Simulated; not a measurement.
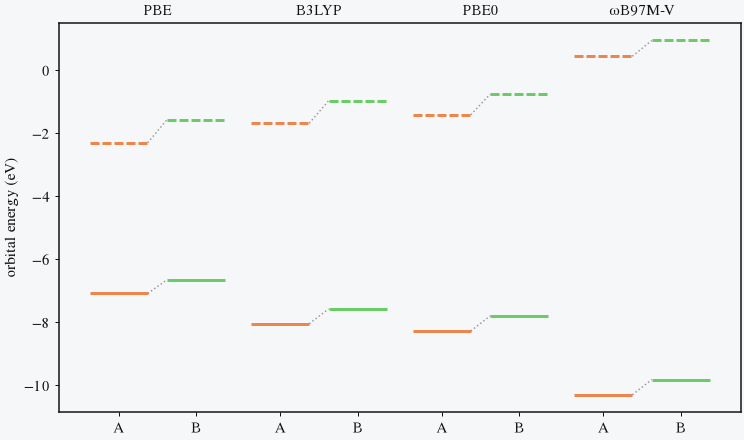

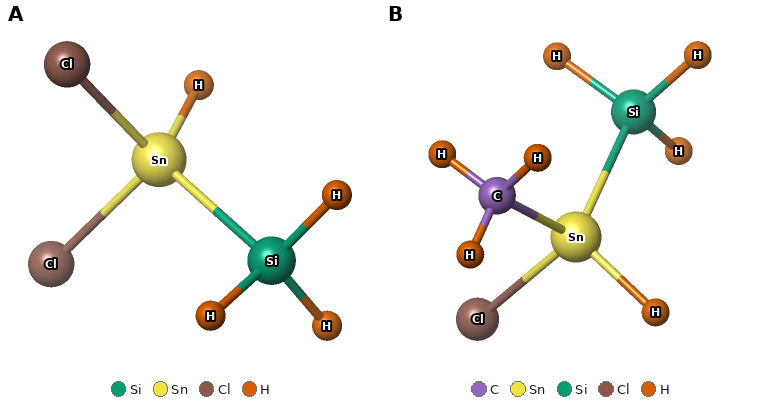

One change: A, SnSiH₄Cl₂ (SMILES [SiH3][SnH]([Cl])[Cl]), becomes B, CH₇ClSiSn (SMILES [CH3][Sn@H]([SiH3])[Cl]). Cl on Sn is replaced by CH₃. HOMO (solid) and LUMO (dashed) computed in def2-TZVPP at PBE0-D4/def2-TZVP geometries, both minima by their frequencies, gas phase. Empty levels above zero depend strongly on the basis.

Q: What does the change do to HOMO and LUMO?

A: PBE: the HOMO rises by 0.43 eV, the LUMO rises by 0.74 eV, and the separation goes from 4.78 to 5.08 eV. B3LYP: the HOMO rises by 0.47 eV, the LUMO rises by 0.72 eV, and the separation goes from 6.36 to 6.60 eV. PBE0: the HOMO rises by 0.48 eV, the LUMO rises by 0.66 eV, and the separation goes from 6.86 to 7.03 eV. ωB97M-V: the HOMO rises by 0.48 eV, the LUMO rises by 0.50 eV, and the separation goes from 10.74 to 10.76 eV.

Q: Do the functionals agree on the effect?

A: They agree on the direction for both levels; the HOMO shift lies between 0.43 and 0.48 eV and the LUMO shift between 0.50 and 0.74 eV, while the separations themselves differ by up to 6.0 eV between functionals.

Note: core potentials past krypton; spin-orbit coupling is left out, and with Sn it can shift these values.
